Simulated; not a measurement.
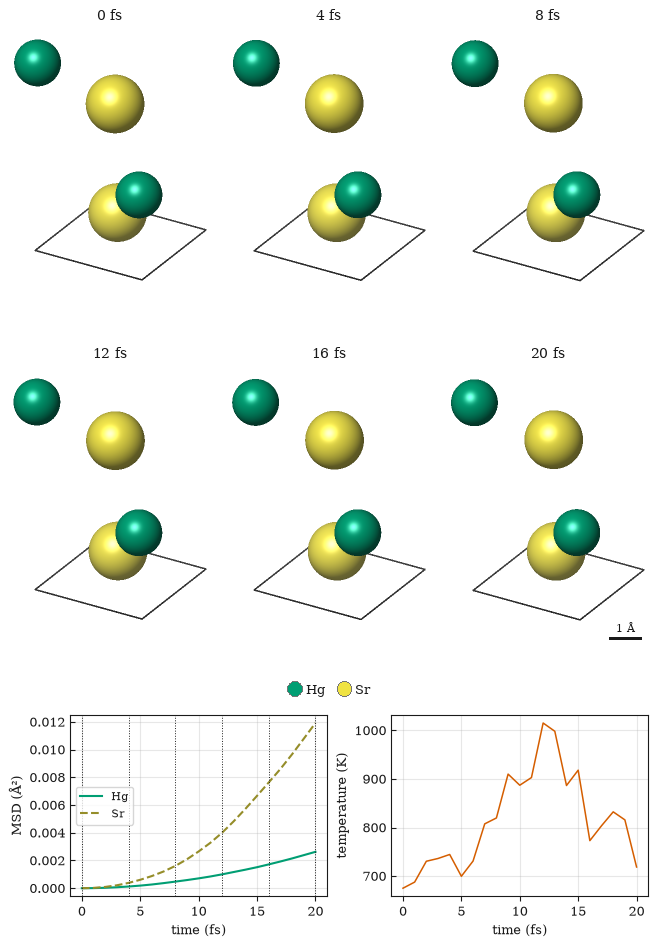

A Born-Oppenheimer molecular dynamics run of a slab of composition SrHg (4 atoms in the cell), 20 fs long. Frames and the history of the run. A spheres-only model of the simulation cell, with the vacuum cut short, seen from a free direction.

These are results of DFT, PAW plane waves, PBE, not measurements. Set-up: plane-wave cutoff 420 eV; k-point mesh 4 × 4 × 1; Gaussian smearing 0.1 eV; Langevin thermostat (NVT); set temperature 900 K; time step 1 fs.

### Describe the run.

Over the second half the temperature averages 868 K (spread ±87 K). The potential energy in the second half lies on average 7.9 meV per atom below the first frame. In the second half of the run the atoms are, in the root-mean-square, this far from where they began (common drift taken out): Sr 0.08 Å, Hg 0.04 Å. The run lasts only 20 fs, too short to tell vibration from diffusion.

Limits of the set-up: the k-point mesh is coarse for a cell with partly filled bands.

The run took about 2.8 core-minutes on a shared host.
